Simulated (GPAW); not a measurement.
## Molecular dynamics, with input and output: GeNH3O

- system: GeNH3O, SMILES [NH2][Ge][OH]
- method: PBE/dzp, RKS, scalar-relativistic datasets (GPAW 26.7.0)

The geometry comes from this level: GFN2-xTB.

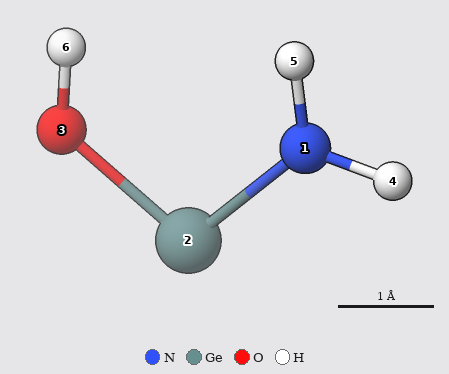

Fig. 1: The input geometry (ball-and-stick view, seen at a tilt; atoms are numbered from 1 in the order of the input). Sticks mark near contacts.

**Input (GeH3NO_md.py)**
```python
import numpy as np
from ase import units
from ase.io import read
from ase.md.velocitydistribution import MaxwellBoltzmannDistribution, Stationary, ZeroRotation
from ase.md.verlet import VelocityVerlet
from gpaw import GPAW

# Structure
atoms = read('GeH3NO.xyz')
atoms.center(vacuum=4.5)

# GPAW settings
calc = GPAW(mode='lcao',
            basis='dzp',
            h=0.18,
            xc='PBE',
            convergence={'bands': 'all'},
            maxiter=80,
            symmetry='off',
            txt='GeH3NO.txt')
atoms.calc = calc

rng = np.random.default_rng(144)
MaxwellBoltzmannDistribution(atoms, temperature_K=300, rng=rng)
Stationary(atoms)
ZeroRotation(atoms)
dyn = VelocityVerlet(atoms, timestep=0.5 * units.fs, trajectory='md.traj', logfile='-')
dyn.run(30)
```

**File GeH3NO.xyz**
```
6

N     -0.796200     0.047590    -0.563190
Ge     0.565410    -1.155820    -0.322690
O      1.481050    -0.287460     0.922730
H     -1.542260    -0.092830    -1.226380
H     -0.922260     0.939740    -0.106870
H      1.214260     0.548780     1.296400
```

Hardware: 1 thread of Intel Xeon @ 2.50GHz (Skylake/Cascade Lake), 189 GiB of memory available, shared host.

Command:
```bash
python3 GeH3NO_md.py
```

**What the program printed**
```
DeprecationWarning: Use thermalize_momenta
Time[ps]      Etot[eV]     Epot[eV]     Ekin[eV]    T[K]
0.0000         -28.3281     -28.4416       0.1135   146.4
0.0005         -28.3273     -28.4246       0.0973   125.5
0.0010         -28.3267     -28.4129       0.0862   111.1
0.0015         -28.3267     -28.4162       0.0895   115.4
0.0020         -28.3273     -28.4343       0.1070   137.9
0.0025         -28.3281     -28.4574       0.1293   166.7
0.0030         -28.3285     -28.4732       0.1447   186.6
0.0035         -28.3284     -28.4753       0.1469   189.5
0.0040         -28.3279     -28.4655       0.1376   177.4
0.0045         -28.3274     -28.4508       0.1233   159.0
0.0050         -28.3271     -28.4387       0.1116   143.9
0.0055         -28.3270     -28.4347       0.1077   138.9
0.0060         -28.3271     -28.4409       0.1138   146.8
0.0065         -28.3273     -28.4559       0.1286   165.8
0.0070         -28.3276     -28.4762       0.1486   191.6
0.0075         -28.3280     -28.4972       0.1693   218.2
0.0080         -28.3283     -28.5136       0.1853   238.9
0.0085         -28.3285     -28.5203       0.1918   247.2
0.0090         -28.3283     -28.5145       0.1861   240.0
0.0095         -28.3277     -28.4994       0.1718   221.5
0.0100         -28.3269     -28.4851       0.1582   204.0
0.0105         -28.3265     -28.4832       0.1567   202.1
0.0110         -28.3270     -28.4987       0.1717   221.3
0.0115         -28.3279     -28.5245       0.1966   253.5
0.0120         -28.3286     -28.5470       0.2184   281.6
0.0125         -28.3287     -28.5547       0.2260   291.4
0.0130         -28.3284     -28.5445       0.2161   278.6
0.0135         -28.3278     -28.5210       0.1932   249.1
0.0140         -28.3272     -28.4933       0.1661   214.2
0.0145         -28.3268     -28.4704       0.1435   185.1
0.0150         -28.3267     -28.4583       0.1316   169.7
```

**Trajectory as extended XYZ (Å, eV, eV/Å), 31 frames, from step=0 to step=30**
```
6
Properties=species:S:1:pos:R:3:forces:R:3 step=0 time_fs=0.0 energy=-28.44164 temperature=146.4
N     5.2461    5.7034    5.1632    0.0536  -0.0374   0.0495
Ge    6.6077    4.5000    5.4037   -0.2327  -1.2196  -0.9721
O     7.5233    5.3684    6.6491    1.6724  -0.8263   0.7155
H     4.5000    5.5630    4.5000   -0.7553  -0.3143  -0.7744
H     5.1200    6.5956    5.6195    0.0140   0.9269   0.6024
H     7.2565    6.2046    7.0228   -0.6714   1.4320   0.4706
6
Properties=species:S:1:pos:R:3:forces:R:3 step=1 time_fs=0.5 energy=-28.42464 temperature=125.5
N     5.2451    5.7031    5.1631    0.2139   0.4446   0.4700
Ge    6.6077    4.4998    5.4034   -0.2141  -1.1791  -0.9246
O     7.5229    5.3693    6.6506    1.8409  -1.5054   0.3961
H     4.5045    5.5571    4.5023   -0.9439  -0.3066  -0.9124
H     5.1242    6.6077    5.6237    0.0464   0.4236   0.3150
H     7.2672    6.1989    7.0156   -0.8617   2.0811   0.7438
6
Properties=species:S:1:pos:R:3:forces:R:3 step=2 time_fs=1.0 energy=-28.41287 temperature=111.1
N     5.2442    5.7029    5.1630    0.2686   0.9014   0.7857
Ge    6.6077    4.4997    5.4031   -0.1974  -1.1346  -0.8760
O     7.5227    5.3700    6.6522    1.9118  -1.8976   0.2119
H     4.5068    5.5504    4.5024   -1.0150  -0.2722  -0.9437
H     5.1284    6.6209    5.6287    0.0666  -0.0779   0.0288
H     7.2758    6.1981    7.0103   -0.9566   2.4419   0.8787
6
Properties=species:S:1:pos:R:3:forces:R:3 step=3 time_fs=1.5 energy=-28.41616 temperature=115.4
N     5.2433    5.7028    5.1631    0.2114   1.2752   0.9580
Ge    6.6077    4.4994    5.4027   -0.1850  -1.0867  -0.8286
O     7.5228    5.3704    6.6538    1.8667  -1.8982   0.2037
H     4.5067    5.5431    4.5003   -0.9561  -0.2066  -0.8601
H     5.1329    6.6338    5.6337    0.0733  -0.5484  -0.2407
H     7.2821    6.2033    7.0070   -0.9369   2.4096   0.8480
6
Properties=species:S:1:pos:R:3:forces:R:3 step=4 time_fs=2.0 energy=-28.43431 temperature=137.9
N     5.2424    5.7030    5.1634    0.0561   1.5312   0.9795
Ge    6.6077    4.4992    5.4023   -0.1777  -1.0355  -0.7832
O     7.5233    5.3705    6.6554    1.7171  -1.5134   0.3571
H     4.5042    5.5353    4.4961   -0.7807  -0.1139  -0.6725
H     5.1375    6.6455    5.6381    0.0620  -0.9203  -0.4613
H     7.2862    6.2141    7.0058   -0.8079   1.9916   0.6524
6
Properties=species:S:1:pos:R:3:forces:R:3 step=5 time_fs=2.5 energy=-28.45737 temperature=166.7
N     5.2416    5.7034    5.1638   -0.1659   1.6597   0.8718
Ge    6.6077    4.4989    5.4019   -0.1753  -0.9806  -0.7394
O     7.5239    5.3704    6.6571    1.5001  -0.8583   0.6126
H     4.4999    5.5272    4.4903   -0.5249   0.0009  -0.4156
H     5.1423    6.6549    5.6415    0.0442  -1.1712  -0.6206
H     7.2883    6.2298    7.0062   -0.6158   1.3020   0.3612
6
Properties=species:S:1:pos:R:3:forces:R:3 step=6 time_fs=3.0 energy=-28.47323 temperature=186.6
N     5.2407    5.7041    5.1644   -0.4153   1.6656   0.6706
Ge    6.6077    4.4985    5.4015   -0.1765  -0.9216  -0.6962
O     7.5248    5.3701    6.6589    1.2584  -0.0923   0.8969
H     4.4943    5.5192    4.4835   -0.2216   0.1324  -0.1132
H     5.1471    6.6616    5.6433    0.0104  -1.3171  -0.7213
H     7.2890    6.2485    7.0074   -0.3969   0.5015   0.0285
6
Properties=species:S:1:pos:R:3:forces:R:3 step=7 time_fs=3.5 energy=-28.47533 temperature=189.5
N     5.2398    5.7051    5.1651   -0.6531   1.5587   0.4120
Ge    6.6076    4.4982    5.4010   -0.1800  -0.8584  -0.6521
O     7.5259    5.3699    6.6608    1.0256   0.6418   1.1495
H     4.4882    5.5114    4.4764    0.0787   0.2608   0.1862
H     5.1520    6.6651    5.6434   -0.0313  -1.3548  -0.7634
H     7.2887    6.2685    7.0086   -0.1922  -0.2783  -0.2789
6
Properties=species:S:1:pos:R:3:forces:R:3 step=8 time_fs=4.0 energy=-28.46546 temperature=177.4
N     5.2388    5.7064    5.1658   -0.8498   1.3502   0.1260
Ge    6.6076    4.4978    5.4005   -0.1836  -0.7910  -0.6054
O     7.5272    5.3697    6.6629    0.8193   1.2589   1.3373
H     4.4823    5.5043    4.4698    0.3451   0.3748   0.4514
H     5.1568    6.6653    5.6417   -0.0753  -1.2833  -0.7479
H     7.2880    6.2878    7.0092   -0.0209  -0.9302  -0.5207
6
Properties=species:S:1:pos:R:3:forces:R:3 step=9 time_fs=4.5 energy=-28.45075 temperature=159.0
N     5.2376    5.7079    5.1666   -0.9857   1.0483  -0.1665
Ge    6.6076    4.4974    5.4000   -0.1870  -0.7194  -0.5559
O     7.5285    5.3697    6.6652    0.6457   1.7196   1.4488
H     4.4773    5.4981    4.4642    0.5616   0.4728   0.6693
H     5.1615    6.6625    5.6383   -0.1217  -1.1086  -0.6751
H     7.2872    6.3048    7.0086    0.1039  -1.4258  -0.6942
6
Properties=species:S:1:pos:R:3:forces:R:3 step=10 time_fs=5.0 energy=-28.43867 temperature=143.9
N     5.2362    5.7096    5.1674   -1.0512   0.6600  -0.4504
Ge    6.6075    4.4969    5.3995   -0.1886  -0.6444  -0.5026
O     7.5300    5.3700    6.6677    0.5052   2.0184   1.4861
H     4.4735    5.4930    4.4603    0.7148   0.5517   0.8262
H     5.1658    6.6570    5.6332   -0.1710  -0.8352  -0.5440
H     7.2867    6.3185    7.0063    0.1871  -1.7692  -0.7951
6
Properties=species:S:1:pos:R:3:forces:R:3 step=11 time_fs=5.5 energy=-28.43470 temperature=138.9
N     5.2347    5.7114    5.1680   -1.0410   0.1957  -0.7121
Ge    6.6075    4.4965    5.3990   -0.1876  -0.5669  -0.4454
O     7.5315    5.3706    6.6705    0.3996   2.1613   1.4595
H     4.4715    5.4892    4.4583    0.7948   0.6013   0.9094
H     5.1697    6.6496    5.6268   -0.2181  -0.4646  -0.3699
H     7.2866    6.3279    7.0021    0.2359  -1.9468  -0.8376
6
Properties=species:S:1:pos:R:3:forces:R:3 step=12 time_fs=6.0 energy=-28.44090 temperature=146.8
N     5.2329    5.7132    5.1686   -0.9536  -0.3245  -0.9364
Ge    6.6074    4.4960    5.3984   -0.1835  -0.4879  -0.3844
O     7.5331    5.3715    6.6734    0.3329   2.1531   1.3787
H     4.4714    5.4868    4.4585    0.7972   0.6192   0.9163
H     5.1732    6.6410    5.6195   -0.2595  -0.0119  -0.1546
H     7.2871    6.3326    6.9959    0.2507  -1.9780  -0.8238
6
Properties=species:S:1:pos:R:3:forces:R:3 step=13 time_fs=6.5 energy=-28.45588 temperature=165.8
N     5.2310    5.7149    5.1690   -0.7905  -0.8575  -1.1012
Ge    6.6074    4.4955    5.3978   -0.1752  -0.4084  -0.3193
O     7.5348    5.3728    6.6766    0.3099   1.9936   1.2511
H     4.4731    5.4860    4.4609    0.7204   0.6047   0.8454
H     5.1759    6.6324    5.6118   -0.2935   0.4890   0.0857
H     7.2881    6.3327    6.9877    0.2266  -1.8607  -0.7549
6
Properties=species:S:1:pos:R:3:forces:R:3 step=14 time_fs=7.0 energy=-28.47622 temperature=191.6
N     5.2290    5.7166    5.1692   -0.5577  -1.3403  -1.1800
Ge    6.6073    4.4950    5.3973   -0.1621  -0.3297  -0.2504
O     7.5365    5.3743    6.6800    0.3280   1.6791   1.0722
H     4.4766    5.4866    4.4653    0.5639   0.5566   0.6965
H     5.1780    6.6249    5.6044   -0.3196   0.9746   0.3194
H     7.2897    6.3282    6.9777    0.1611  -1.5844  -0.6349
6
Properties=species:S:1:pos:R:3:forces:R:3 step=15 time_fs=7.5 energy=-28.49721 temperature=218.2
N     5.2269    5.7180    5.1692   -0.2624  -1.6995  -1.1388
Ge    6.6072    4.4944    5.3967   -0.1440  -0.2530  -0.1786
O     7.5382    5.3761    6.6835    0.3809   1.2022   0.8383
H     4.4815    5.4885    4.4714    0.3300   0.4751   0.4698
H     5.1794    6.6198    5.5977   -0.3349   1.3682   0.5049
H     7.2917    6.3200    6.9662    0.0529  -1.1430  -0.4692
6
Properties=species:S:1:pos:R:3:forces:R:3 step=16 time_fs=8.0 energy=-28.51362 temperature=238.9
N     5.2247    5.7191    5.1690    0.0821  -1.8670  -0.9532
Ge    6.6072    4.4939    5.3961   -0.1210  -0.1795  -0.1048
O     7.5400    5.3781    6.6871    0.4678   0.5587   0.5572
H     4.4871    5.4916    4.4786    0.0343   0.3730   0.1818
H     5.1799    6.6180    5.5922   -0.3347   1.5971   0.6136
H     7.2939    6.3091    6.9536   -0.0968  -0.5429  -0.2733
6
Properties=species:S:1:pos:R:3:forces:R:3 step=17 time_fs=8.5 energy=-28.52029 temperature=247.2
N     5.2226    5.7198    5.1687    0.4510  -1.8030  -0.6253
Ge    6.6071    4.4934    5.3955   -0.0939  -0.1105  -0.0306
O     7.5419    5.3801    6.6908    0.5839  -0.2240   0.2455
H     4.4929    5.4955    4.4863   -0.3069   0.2572  -0.1472
H     5.1796    6.6200    5.5882   -0.3200   1.6160   0.6268
H     7.2958    6.2968    6.9403   -0.2896   0.1991  -0.0498
6
Properties=species:S:1:pos:R:3:forces:R:3 step=18 time_fs=9.0 energy=-28.51445 temperature=240.0
N     5.2205    5.7203    5.1682    0.8139  -1.5184  -0.1894
Ge    6.6070    4.4928    5.3949   -0.0647  -0.0469   0.0419
O     7.5438    5.3822    6.6946    0.7245  -1.0704  -0.0607
H     4.4979    5.5001    4.4936   -0.6627   0.1329  -0.4913
H     5.1786    6.6259    5.5857   -0.2959   1.4193   0.5439
H     7.2970    6.2850    6.9269   -0.5028   0.9930   0.1643
6
Properties=species:S:1:pos:R:3:forces:R:3 step=19 time_fs=9.5 energy=-28.49943 temperature=221.5
N     5.2186    5.7205    5.1677    1.1253  -1.0701   0.2879
Ge    6.6069    4.4923    5.3943   -0.0342   0.0104   0.1111
O     7.5459    5.3840    6.6984    0.8611  -1.8486  -0.3175
H     4.5013    5.5049    4.4997   -0.9748   0.0199  -0.7933
H     5.1768    6.6351    5.5844   -0.2631   1.0511   0.3840
H     7.2970    6.2756    6.9139   -0.7012   1.7254   0.3427
6
Properties=species:S:1:pos:R:3:forces:R:3 step=20 time_fs=10.0 energy=-28.48511 temperature=204.0
N     5.2168    5.7205    5.1672    1.3343  -0.5469   0.7207
Ge    6.6068    4.4917    5.3937   -0.0053   0.0614   0.1749
O     7.5481    5.3856    6.7021    0.9456  -2.3965  -0.4924
H     4.5023    5.5099    4.5039   -1.2008  -0.0626  -1.0106
H     5.1744    6.6469    5.5841   -0.2266   0.5865   0.1831
H     7.2953    6.2704    6.9017   -0.8435   2.2411   0.4495
6
Properties=species:S:1:pos:R:3:forces:R:3 step=21 time_fs=10.5 energy=-28.48324 temperature=202.1
N     5.2153    5.7204    5.1669    1.4001  -0.0363   1.0312
Ge    6.6067    4.4912    5.3931    0.0209   0.1064   0.2321
O     7.5505    5.3869    6.7057    0.9322  -2.5823  -0.5792
H     4.5005    5.5147    4.5057   -1.2879  -0.0975  -1.0992
H     5.1715    6.6601    5.5843   -0.1873   0.1100  -0.0237
H     7.2916    6.2704    6.8906   -0.8934   2.3905   0.4603
6
Properties=species:S:1:pos:R:3:forces:R:3 step=22 time_fs=11.0 energy=-28.49867 temperature=221.3
N     5.2141    5.7204    5.1668    1.3047   0.3993   1.1730
Ge    6.6066    4.4907    5.3926    0.0439   0.1463   0.2830
O     7.5529    5.3877    6.7092    0.8053  -2.3554  -0.5784
H     4.4957    5.5192    4.5049   -1.2158  -0.0899  -1.0421
H     5.1681    6.6735    5.5844   -0.1491  -0.3466  -0.2154
H     7.2858    6.2763    6.8806   -0.8241   2.1446   0.3847
6
Properties=species:S:1:pos:R:3:forces:R:3 step=23 time_fs=11.5 energy=-28.52446 temperature=253.5
N     5.2130    5.7203    5.1668    1.0597   0.7247   1.1381
Ge    6.6066    4.4901    5.3920    0.0638   0.1818   0.3279
O     7.5555    5.3882    6.7127    0.5802  -1.7893  -0.5185
H     4.4879    5.5235    4.5016   -0.9900  -0.0456  -0.8496
H     5.1644    6.6861    5.5839   -0.1120  -0.7273  -0.3640
H     7.2779    6.2872    6.8715   -0.6475   1.5653   0.2640
6
Properties=species:S:1:pos:R:3:forces:R:3 step=24 time_fs=12.0 energy=-28.54701 temperature=281.6
N     5.2122    5.7205    5.1671    0.7057   0.9338   0.9573
Ge    6.6065    4.4896    5.3914    0.0811   0.2139   0.3679
O     7.5582    5.3884    6.7161    0.3003  -1.0341  -0.4338
H     4.4777    5.5278    4.4962   -0.6466   0.0259  -0.5587
H     5.1604    6.6970    5.5827   -0.0780  -1.0193  -0.4692
H     7.2686    6.3019    6.8630   -0.3977   0.7988   0.1278
6
Properties=species:S:1:pos:R:3:forces:R:3 step=25 time_fs=12.5 energy=-28.55471 temperature=291.4
N     5.2114    5.7207    5.1675    0.2976   1.0362   0.6803
Ge    6.6064    4.4891    5.3909    0.0963   0.2436   0.4043
O     7.5610    5.3884    6.7194    0.0062  -0.2474  -0.3561
H     4.4660    5.5320    4.4895   -0.2520   0.0991  -0.2213
H     5.1562    6.7054    5.5802   -0.0432  -1.2074  -0.5270
H     7.2583    6.3185    6.8549   -0.1287  -0.0080   0.0141
6
Properties=species:S:1:pos:R:3:forces:R:3 step=26 time_fs=13.0 energy=-28.54447 temperature=278.6
N     5.2107    5.7212    5.1680   -0.1122   1.0446   0.3573
Ge    6.6063    4.4886    5.3904    0.1100   0.2717   0.4380
O     7.5637    5.3885    6.7226   -0.2713   0.4629  -0.3035
H     4.4537    5.5366    4.4823    0.1467   0.1618   0.1150
H     5.1520    6.7109    5.5765   -0.0135  -1.2904  -0.5372
H     7.2477    6.3351    6.8467    0.1227  -0.7261  -0.0756
6
Properties=species:S:1:pos:R:3:forces:R:3 step=27 time_fs=13.5 energy=-28.52100 temperature=249.1
N     5.2100    5.7218    5.1686   -0.4809   0.9703   0.0283
Ge    6.6063    4.4881    5.3898    0.1221   0.2988   0.4698
O     7.5664    5.3886    6.7259   -0.5183   1.0366  -0.2895
H     4.4417    5.5415    4.4753    0.5050   0.2120   0.4149
H     5.1476    6.7134    5.5716    0.0119  -1.2746  -0.5042
H     7.2373    6.3499    6.8384    0.3330  -1.3044  -0.1214
6
Properties=species:S:1:pos:R:3:forces:R:3 step=28 time_fs=14.0 energy=-28.49333 temperature=214.2
N     5.2092    5.7226    5.1692   -0.7804   0.8223  -0.2805
Ge    6.6062    4.4876    5.3893    0.1335   0.3247   0.5003
O     7.5690    5.3888    6.7290   -0.7265   1.4480  -0.3152
H     4.4310    5.5469    4.4694    0.7986   0.2325   0.6534
H     5.1433    6.7128    5.5654    0.0307  -1.1596  -0.4321
H     7.2278    6.3616    6.8299    0.5073  -1.7235  -0.1359
6
Properties=species:S:1:pos:R:3:forces:R:3 step=29 time_fs=14.5 energy=-28.47037 temperature=185.1
N     5.2083    5.7236    5.1698   -0.9938   0.5999  -0.5540
Ge    6.6061    4.4871    5.3889    0.1428   0.3513   0.5298
O     7.5715    5.3893    6.7322   -0.8899   1.7013  -0.3685
H     4.4221    5.5529    4.4650    1.0085   0.2360   0.8157
H     5.1391    6.7094    5.5582    0.0489  -0.9461  -0.3178
H     7.2195    6.3692    6.8209    0.6357  -1.9892  -0.1195
6
Properties=species:S:1:pos:R:3:forces:R:3 step=30 time_fs=15.0 energy=-28.45830 temperature=169.7
N     5.2072    5.7246    5.1702   -1.1143   0.3138  -0.7828
Ge    6.6061    4.4866    5.3884    0.1505   0.3772   0.5582
O     7.5739    5.3900    6.7352   -1.0019   1.7966  -0.4428
H     4.4157    5.5594    4.4626    1.1399   0.2048   0.9060
H     5.1350    6.7038    5.5502    0.0639  -0.6451  -0.1687
H     7.2127    6.3721    6.8117    0.7064  -2.0946  -0.0886
```

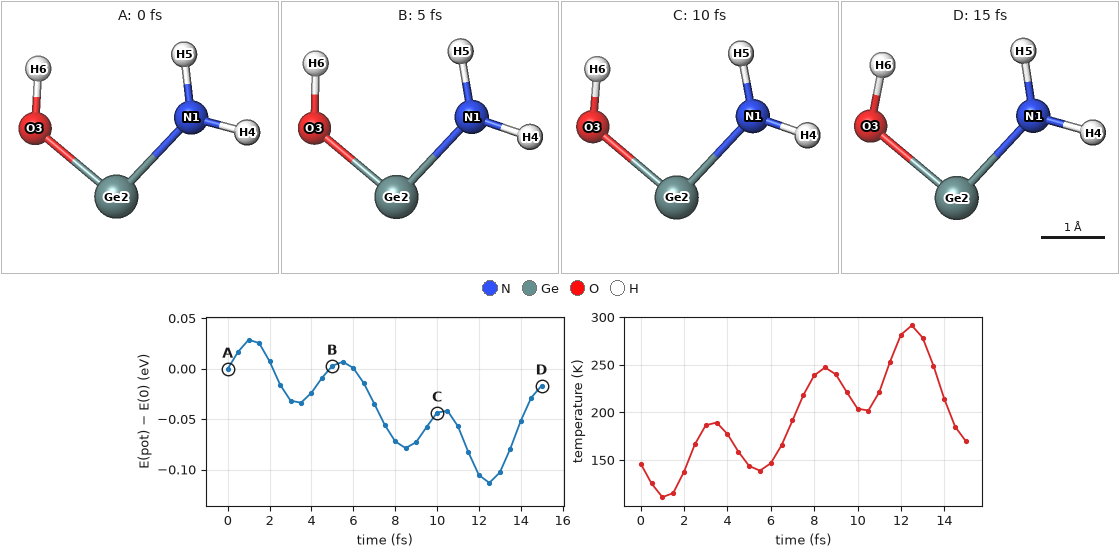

Fig. 2: Frames of the molecular dynamics (ball-and-stick, seen at a tilt) above the curves, on which the letters mark them. The trajectory kept here has 31 frames over 15 fs. The temperature starts at 146 K, ranges from 111 to 291 K and averages 232 K over the second half. The potential energy ends 0.017 eV below its first value. After an unweighted best fit of the last frame on the first, the root-mean-square displacement is 0.10 Å, and O3 has moved furthest (0.16 Å).

**Results in brief**

| quantity | value |
| --- | --- |
| outcome | finished |
| mean temperature over the second half | 232 K |
| trajectory | 31 frames kept, 15 fs |
| basis functions (step not recorded) | 54 |
| wall time | 8.8 min |
| peak memory | 0.66 GiB |

**Remarks**

Settings chosen away from the usual ones: conv set to {"bands": "all"}. So short a trajectory is not equilibrated.
